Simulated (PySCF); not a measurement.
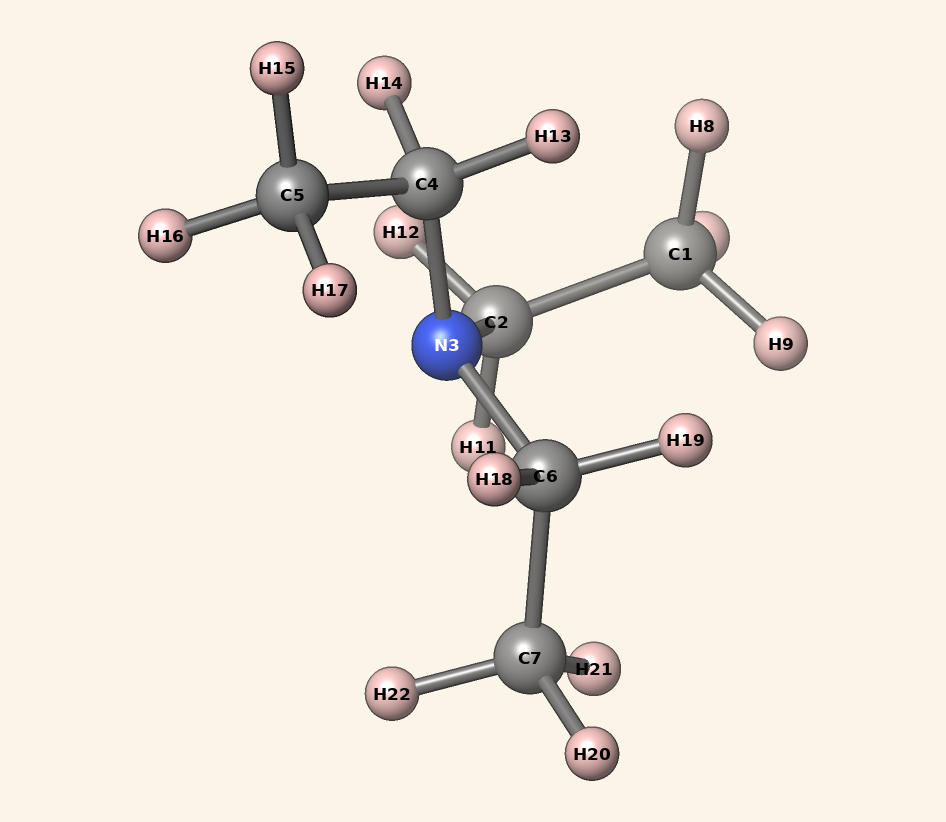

C2 lies behind N3. The molecule seen a little off the N3–C2 bond, N3 in front. Distant atoms are faded towards the background colour. The geometry was computed by an optimisation with PBE0-D3(BJ)/def2-SVP. No frequency run is at hand to confirm it as a minimum.

**What is the torsion angle C4–N3–C2–C1? The sign is positive where the front bond must turn clockwise to cover the back bond.**

69°, synclinal (gauche).

The PBE0-D3(BJ)/def2-SVP geometry optimisation behind this (22 atoms in its input) took 3.3 min of wall time on one thread (processor not recorded).
